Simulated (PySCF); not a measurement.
## Electronic structure of C2F2N (SMILES N#C[C](F)F) (doublet) in real space

Input file:

```
{"job": {"kind": "epr", "basis": "pcH-1"}, "charge": 0, "multiplicity": 2}
N      2.040379    -0.029660     0.073305
C      0.882476    -0.011857     0.028279
C     -0.482375     0.008084    -0.020799
F     -1.202215     1.113133    -0.014223
F     -1.229643    -1.076847    -0.083747
```

Command:

```sh
OMP_NUM_THREADS=1 python probes_run.py task.json out
```

Geometry: GFN2-xTB.

All numbers below come from UKS B3LYP, pcH-1 on C F N, non-relativistic, mean-field spin-orbit, GIAO (PySCF).

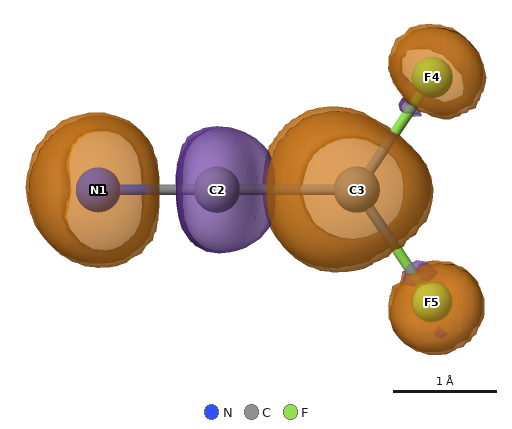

Figure 1. Isosurfaces of the spin density (α minus β) at +0.03 (orange) and −0.03 e/Å³ (purple), seen across its widest extent.

> Which atoms carry the spin?

The unpaired spin (1 electron) lies mostly on C3 (about 0.5), N1 (about 0.3), F4 (about 0.1) and F5 (about 0.1), in electrons by Hirshfeld's partition.

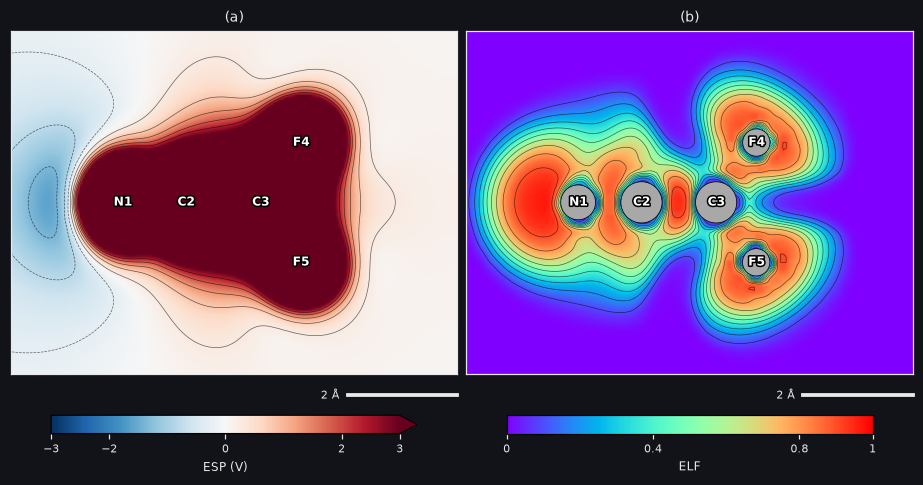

Figure 2. (a) molecular electrostatic potential; (b) ELF on the molecular plane. Grey discs cover the atomic cores in the ELF map.

> Describe what can be read from this map.

The plane passes through N, C and F nuclei. C–N (1.16 Å): the ELF peaks at about 0.85 between the atoms (a multiple bond). C–F (1.32 Å): the ELF peaks at about 0.85 between the atoms (a polar covalent bond). C–C (1.37 Å): the ELF peaks at about 0.95 between the atoms: a covalent bond. The ELF also peaks beside F5, N1 and F4, away from the bonds: non-bonding electrons, paired or unpaired. In this plane, outside the dense part of the molecule, the potential is most negative (−1.6 V) near N1.

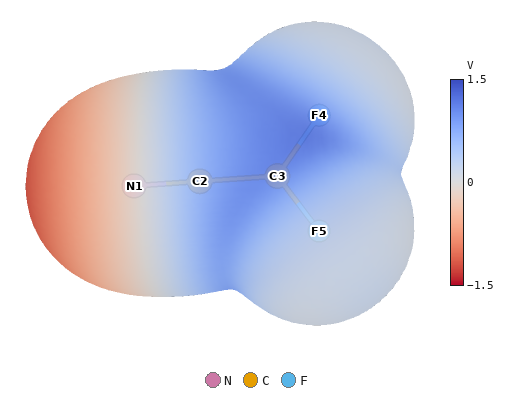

Figure 3. The molecular electrostatic potential painted on the density surface at 0.001 e/bohr³, seen at a tilt; the colour scale runs from red (negative) to blue (positive).

> Which sites attract a positive test charge, and which a negative one?

A positive charge is drawn to the negative regions and a negative charge to the positive ones. The most negative region (about −1.2 V) lies over N1, the most positive (about +1.2 V) over the π face of C3. N1 is a likely acceptor of a hydrogen bond.

The PySCF run behind this (5 atoms in its input) took 51 s (wall time) on one thread of Intel Xeon at 2.5 GHz, with a peak memory of 0.44 GiB. The host was shared with other jobs.
